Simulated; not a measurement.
**Ti3AlC2: band-structure calculation**

- system: Ti3AlC2 (6 atoms in the cell)
- method: DFT PBE, scalar-relativistic, plane waves, PAW, no spin polarisation

The structure was made by a generator, so it may or may not be a known phase. Figures and captions count atoms from 1; the log counts them from 0 in places.

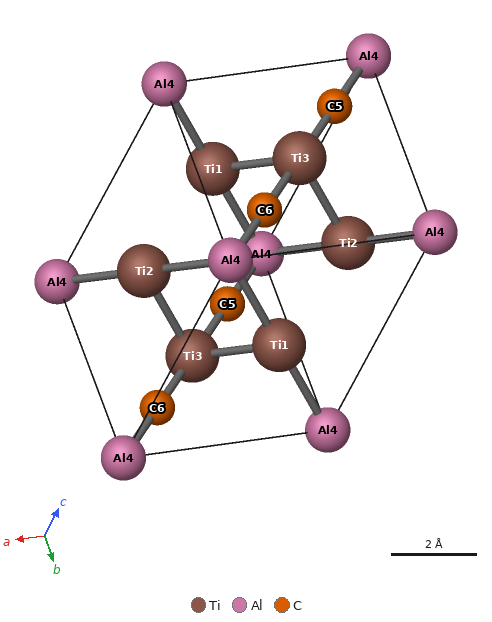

Fig. 1: The input geometry (ball-and-stick view of the cell of the calculation, seen at an oblique angle; atoms are numbered from 1 in the order of the input). Near neighbours in the crystal (not all of them lie inside the picture): Ti has 2 Al at 2.59 Å and 2 Ti at 2.59 Å; Ti has 2 C at 1.95 Å and 4 Ti at 2.59 Å; Al has 2 C at 1.89 Å and 4 Ti at 2.59 Å; C has 1 Al at 1.89 Å and 1 Ti at 1.95 Å.

Input file
```yaml
crystal:
  lattice:
    - [-2.588508406, 2.588508406, 3.8427993189]
    - [2.588508406, -2.588508406, 3.8427993189]
    - [2.588508406, 2.588508406, -3.8427993189]
  atoms:
    - { symbol: Ti, position: [0.5, 0.0, 0.5] }
    - { symbol: Ti, position: [0.0, 0.5, 0.5] }
    - { symbol: Ti, position: [0.5, 0.5, 0.0] }
    - { symbol: Al, position: [0.0, 0.0, 0.0] }
    - { symbol: C, position: [0.2462031493, 0.2462031493, 0.0] }
    - { symbol: C, position: [0.7537968507, 0.7537968507, 0.0] }
basis:
  ecutwfc: 420
kpoints:
  mp_grid: { grid: [10, 10, 10] }
  band_path:
    path:
      - [[0.0, 0.0, 0.0], [0.0, 0.0, 0.5], [0.25, 0.25, 0.25], [0.0, 0.5, 0.0], [0.0, 0.0, 0.0], [0.5, 0.5, -0.5], [0.36343413, 0.63656587, -0.36343413]]
      - [[-0.36343413, 0.36343413, 0.36343413], [0.0, 0.0, 0.0]]
      - [[0.0, 0.0, 0.5], [-0.22686827, 0.22686827, 0.5]]
      - [[0.5, 0.5, -0.22686827], [0.5, 0.5, -0.5]]
    npoints: 14
hamiltonian:
  xc: pbe
scf:
  occupations: { method: gaussian, width: 0.1 }
  n_extra_bands: 15
output:
  forces: true
  stress: true
  eigenvalues: true
  populations: true
  dos: { projected: true, de: 0.02, nscf_kmesh: { grid: [12, 12, 12] } }
  bader: true
  write_density: true
  write_potential: true
  elf: true
  volumetric_format: npy
```

Run on 1 thread of Arm Neoverse V2, 256 GiB of memory available, shared host.

Launched with:
```bash
dft run input.yaml --threads 1 --pin off --max-ram 2560MiB --backend cpu --events-out ev --progress --plain --runs-dir out
```

Output
```
scf.n_extra_bands = 15 over 24 filled bands (N_el = 47.0): the run solves 39 bands
Engine: dft, aarch64-unknown-linux-gnu
Pseudopotentials: kind: paw
Pseudopotential: Ti, paw, valence charge 12, recommended cutoff 420 eV (normal), Ti.paw
Pseudopotential: Al, paw, valence charge 3, recommended cutoff 420 eV (normal), Al.paw
Pseudopotential: C, paw, valence charge 4, recommended cutoff 420 eV (normal), C.paw
Functional definition: PBE
  parameter kappa = 0.804
  parameter beta = 0.06672455060314922
  exchange = pbe_x(kappa = kappa, mu = beta*pi^2/3)
  correlation = pbe_c(beta = beta)
Crystal: 6 atoms, lattice volume = 102.993 Å³
Basis set: ecut = 420 eV, 1997 PW (Γ), exchange–correlation on 72×72×72 points (8 copies of the dense FFT grid, shifted against one another)
Bands: 39, of which v1, the nominal top of the filled ones, is band 24 counted from 1 (23 counted from 0)
Symmetry: 16 space group operations
Space group: I4/mmm (ITA 139), of the structure as read, at distance tolerance 4.7e-5 Å
k-points: 102 of 1000
Non-local potential: Ti, projectors of the file, l = 0: 3, l = 1: 2, l = 2: 3, l = 3: 1
Non-local potential: Al, projectors of the file, l = 0: 2, l = 1: 2, l = 2: 1
Non-local potential: C, projectors of the file, l = 0: 2, l = 1: 2, l = 2: 1
PAW form: soft (Blöchl's): semilocal exchange-correlation on the pseudo side does not see the compensation charge
PAW one-centre angular grid: Ti, 590 points (default); XC on 64 Gauss nodes
PAW one-centre angular grid: Al, 110 points (default); XC on 64 Gauss nodes
PAW one-centre angular grid: C, 110 points (default); XC on 64 Gauss nodes
Initial density: superposition of atomic densities (neutral atoms: chi_scale 0, normalization atom), corrected by the library's trained network
Initial wavefunctions: pseudopotential atomic-orbital guess
Functional: x = pbe(κ = 0.804, μ = 0.2195149727645171), c = pbe(β = 0.06672455060314922)
SCF iter   1: F=—  HF=-8529.405219 eV  |F-HF|=—  |Δ(HF+E_count)|=         —  Δρ=1.19e-2  dr2=2.21e-1  ethr=1.77e-3  ⟨swp⟩=5.8  Hψ=17227  notcnv=0  defer=29
preconditioner: auto → Kerker (q_TF=auto, 2.394 Å⁻¹)  [metal: Δε(μ)=0.013 eV  Ē_g=5.736 eV  σ=0.100 eV  W_gap=0.07  n_scr=22 (ndim 8)  ℏωp=17.5 eV  f_vac=0.000  D(μ)=6.76/eV (n_scr^D=64)]
SCF iter   2: F=—  HF=-8529.382986 eV  |F-HF|=—  |Δ(HF+E_count)|=   2.22e-2  Δρ=6.12e-3  dr2=6.96e-2  ethr=4.70e-4  ⟨swp⟩=1.0  Hψ=4794  notcnv=0  defer=34
SCF iter   3: F=—  HF=-8529.376273 eV  |F-HF|=—  |Δ(HF+E_count)|=   6.71e-3  Δρ=7.51e-4  dr2=7.61e-4  ethr=1.48e-4  ⟨swp⟩=1.2  Hψ=3410  notcnv=0  defer=34
SCF iter   4: F=—  HF=-8529.376254 eV  |F-HF|=—  |Δ(HF+E_count)|=   1.85e-5  Δρ=2.13e-4  dr2=4.03e-5  ethr=1.62e-6  ⟨swp⟩=2.5  Hψ=4376  notcnv=0  defer=34
SCF iter   5: F=—  HF=-8529.376316 eV  |F-HF|=—  |Δ(HF+E_count)|=   6.16e-5  Δρ=5.19e-5  dr2=2.79e-6  ethr=8.58e-8  ⟨swp⟩=2.3  Hψ=4374  notcnv=0  defer=34
SCF iter   6: F=—  HF=-8529.376317 eV  |F-HF|=—  |Δ(HF+E_count)|=   7.88e-7  Δρ=1.49e-5  dr2=1.84e-7  ethr=5.94e-9  ⟨swp⟩=2.7  Hψ=4523  notcnv=0  defer=34
SCF iter   7: F=-8529.376317 eV  HF=-8529.376317 eV  |F-HF|=2.46e-9  |Δ(HF+E_count)|=   6.81e-8  Δρ=3.62e-6  dr2=9.52e-9  ethr=2.13e-10  ⟨swp⟩=11.4  Hψ=20920  notcnv=0
SCF 1 converged in 7 iterations: F = -8529.376317 eV  dr2 = 9.52e-9
  greatest PAW one-centre occupation: 0.999 electrons in one spin orbital (limit 2), on the Ti atom at site 2 (counted from 0), in its partial waves of l = 0
NSCF: frozen V_eff on 130 k-points
NSCF: frozen V_eff on 163 k-points
SCF converged after 7 iterations
Free energy (F): -8529.376317 eV
Harris-Foulkes:  -8529.376317 eV  (|F-HF|=2.46e-9)
Internal energy: -8529.341462 eV  (E = F + TS)
E sigma→0 (E₀):  -8529.358889 eV
Entropy (-TS):   -0.034855 eV (-5.809 meV/atom)
Fermi energy:    8.286940 eV
--- Per-component energies (eV) ---
  E_band       = -622.232313
  E_kinetic    = 1004.162242
  E_local      = -3646.223104  (includes V_loc(G=0)·N_el)
  E_nonlocal   = 97.001055
  E_hartree    = 1479.810430
  E_xc         = -421.777839
  E_vxc        = -505.000870  (∫ρ·V_xc dr)
  E_paw        = -3809.996654  (= ΣΔE_a)
  E_vpaw       = -531.792151  (= ΣTr[D̂ρ^β])
  E_aug_tail   = 0.000354  (compensation charges beyond the density's cutoff)
  E_ewald      = -3232.317944
  E_smearing   = -0.034855  (= −TS)
  E_closure    = -0.000000  (closes the sum)
  Σ components = -8529.376317   (vs F -8529.376317, Δ=0.00e0)
--- Forces (eV/Å), atoms counted from 1 ---
  atom   1  Ti     0.00000000     0.00000000     0.00000000
  atom   2  Ti     0.00000000     0.00000000     0.00000000
  atom   3  Ti     0.00000000     0.00000000    -0.00000000
  atom   4  Al    -0.00000000     0.00000000     0.00000000
  atom   5  C      0.00000000     0.00000000    -0.00207190
  atom   6  C      0.00000000     0.00000000     0.00207190
  max |Σ_I F_I| component: 1.39e-17 eV/Å
--- Stress (GPa, compression-positive) ---
       -0.001318      -0.000000       0.000000
       -0.000000      -0.001318      -0.000000
        0.000000       0.000000       0.042310
  P = ⅓ Tr σ = 0.0132 GPa (0.132 kbar)
--- Band table (eV; the first three rows and the last of 102) ---
  k-point 0: bands = ["-48.9773", "-48.9653", "-47.5162", "-25.4592", "-25.4525", "-25.2968", "-25.2968", "-25.1607", "-25.1607", "-23.7912", "-23.7816", "-23.7816", "-2.3628", "-0.3153", "3.4818", "5.3200", "5.3200", "6.1422", "6.4913", "6.8705", "7.2846", "7.6195", "7.6195", "8.0711", "8.5740", "9.1600", "9.1600", "9.2538", "9.7737", "9.7737", "10.0267", "10.4221", "10.4221", "11.0325", "11.7878", "12.0852", "12.2154", "12.2154", "14.1369"]
  k-point 1: bands = ["-48.9765", "-48.9656", "-47.5170", "-25.4595", "-25.4519", "-25.2840", "-25.2815", "-25.1634", "-25.1593", "-23.7976", "-23.7972", "-23.7917", "-2.3112", "-0.3609", "3.5008", "5.3322", "5.4811", "5.9331", "6.4987", "6.8547", "7.3050", "7.4363", "7.6435", "8.0456", "8.8960", "9.1287", "9.1890", "9.1974", "9.5721", "9.7141", "10.1916", "10.3518", "10.4587", "11.1235", "11.7525", "12.0551", "12.1359", "12.5601", "14.2246"]
  k-point 2: bands = ["-48.9743", "-48.9661", "-47.5192", "-25.4603", "-25.4504", "-25.2493", "-25.2400", "-25.1703", "-25.1557", "-23.8407", "-23.8396", "-23.7930", "-2.1703", "-0.4732", "3.5457", "5.3324", "5.3637", "5.9258", "6.8134", "6.8157", "6.8664", "7.5226", "7.7054", "8.0294", "8.9641", "9.2687", "9.3082", "9.3650", "9.6129", "9.6874", "9.7884", "10.1349", "10.6792", "11.3268", "11.6108", "11.9254", "11.9440", "13.3135", "14.4477"]
  k-point 101: bands = ["-48.9764", "-48.9662", "-47.5162", "-25.4694", "-25.4435", "-25.2980", "-25.2980", "-25.1600", "-25.1600", "-23.7916", "-23.7816", "-23.7816", "-1.5075", "-1.0718", "2.5658", "5.6374", "5.6374", "6.6014", "6.6900", "6.8767", "6.8767", "7.2497", "7.4059", "8.2166", "8.3045", "8.4621", "8.4621", "9.4805", "10.0099", "10.2141", "10.2141", "10.4433", "11.6687", "11.7756", "12.2796", "12.2796", "12.4752", "12.4752", "14.3881"]
--- Löwdin populations: 6 sites ---
  site symbol       q [e]
     0     Ti     11.2922
     1     Ti     11.2922
     2     Ti     11.5519
     3     Al      3.0705
     4      C      4.7647
     5      C      4.7647
  spilling = 0.005614 (of n_electrons = 47.000000)
--- Bader charges: 6 sites ---
  site symbol  charge [e]  shift [e]
     0     Ti      0.6413     0.0036
     1     Ti      0.6413     0.0036
     2     Ti      0.7961     0.0024
     3     Al      1.1367     0.0038
     4      C     -1.6077     0.0005
     5      C     -1.6077     0.0005
  estimated error of the sums over rays = 6.3e-4 e
```

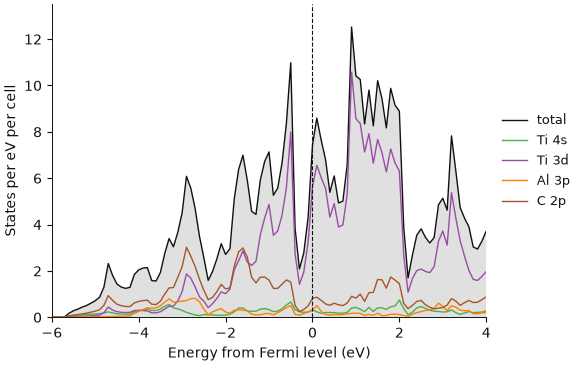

Fig. 2: Density of states (projected on Löwdin-orthogonalised atomic shells), with energies from the Fermi level. There are states at the Fermi level: a metal at this level of theory.

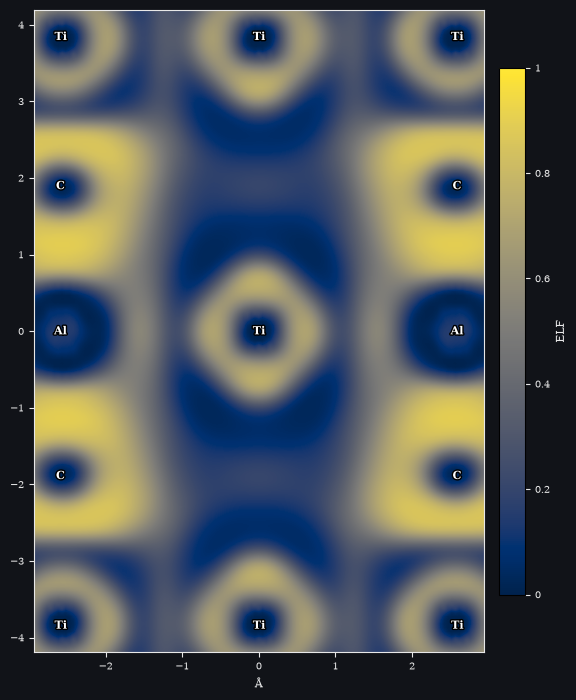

Fig. 3: Electron localisation function on the (100) plane of the conventional cell. The section cuts through Ti, Al and C sites. Ti–C (1.95 Å): the ELF is about 0.30 at the midpoint (a polar contact without a shared pair, in a metal). Ti–Ti (2.59 Å): the ELF is about 0.30 at the midpoint (no localised pair between them). Ti–Al (2.59 Å): the ELF is about 0.40 at the midpoint; no shared electron pair. The strong features right at Ti lie inside the PAW spheres (semicore, d or f shells) and say nothing about bonding. In a PAW calculation such maps are meaningful between the atoms, not at the nuclei.

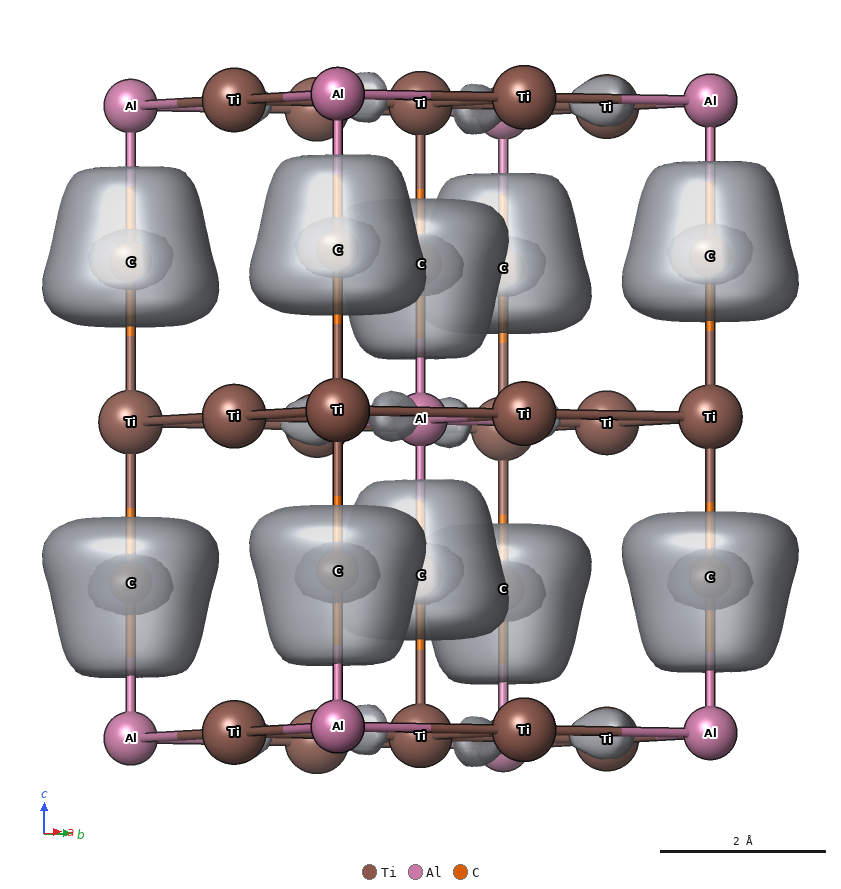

Fig. 4: Isosurface of the ELF at 0.65 (grey), seen at an oblique angle. Only the valence region is drawn (cores and ρ < 0.01 e/Å³ removed). Sticks mark near contacts. The outline is the cell set on symmetry axes. Ti–C (1.95 Å): the ELF is about 0.30 at the midpoint (a polar contact without a shared pair, in a metal).

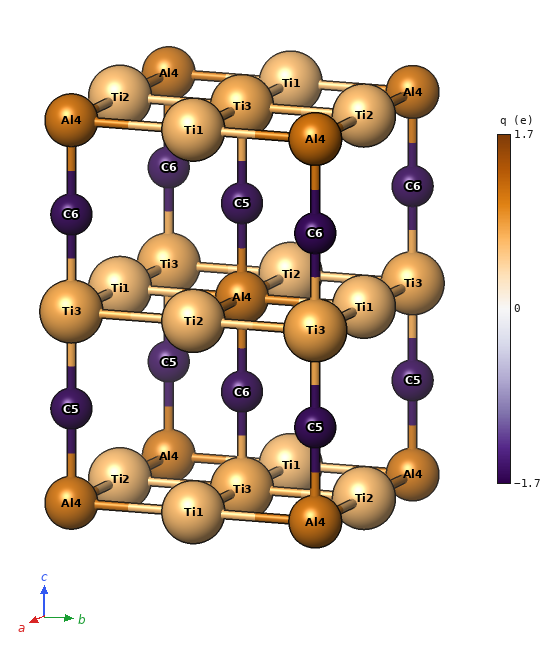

Fig. 5: Bader charges, as the colour of each atom (ball-and-stick view of the cell 2 times as large as that of the calculation, set on its symmetry axes, seen slightly off an axis; atoms are numbered from 1 in the order of the input). By element: Ti +0.64 to +0.80, Al +1.14 and C −1.61 e.

Results in brief

```tsv
quantity	value
outcome	converged
space group (tolerance 0.01 Å)	I4/mmm (139)
electrons treated	47
free energy	−8529.3763 eV
Fermi energy	8.287 eV
gap on the k-point mesh	none (metallic)
pressure	0.01 GPa
largest force (length of the vector)	0.002 eV/Å
wall time	2 min
peak memory	0.66 GiB
```
